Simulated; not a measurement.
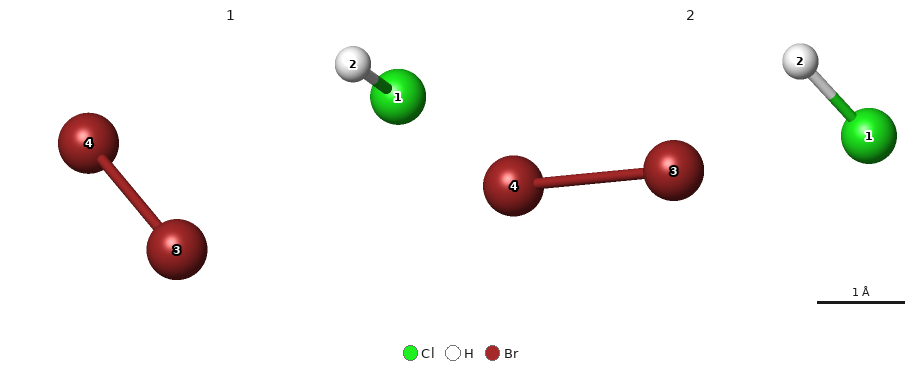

Two geometries of HBr2Cl (coarse preliminary run), drawn at one scale. One is the start of a relaxation, the other its converged end. A ball-and-stick model, seen from a free direction.

These are results of an electronic-structure code, RKS PBE-D4/def2-SVP, not measurements. Settings: force threshold 0.03 eV/Å; at most 250 steps.

Which geometry has the lower energy?

Answer. Structure 2 is the relaxed one. After 11 accepted moves (12 points after the start) the energy has fallen by 0.230 eV. Largest force component: 0.59 eV/Å at the start, 0.012 eV/Å at the end. The line search rejected the trial step at point 10 of the run. The forces were under the threshold at step 9, but the run went on from there. Br3 moves most after the best rigid fit: 1.02 Å. Largest moves by element: Br 1.02 Å, Cl 0.58 Å, H 0.24 Å. Some distances before and after: Cl1–Br3 3.439 → 3.038 Å, Br3–Br4 2.282 → 2.354 Å, Cl1–H2 1.277 → 1.298 Å. The run took 3 s on 4 threads of AMD EPYC 9R45 96-Core, with other jobs on the host.

Limits of the set-up: the start holds two separate molecules, 3.4 Å apart at their closest, whose relative position is a soft coordinate.
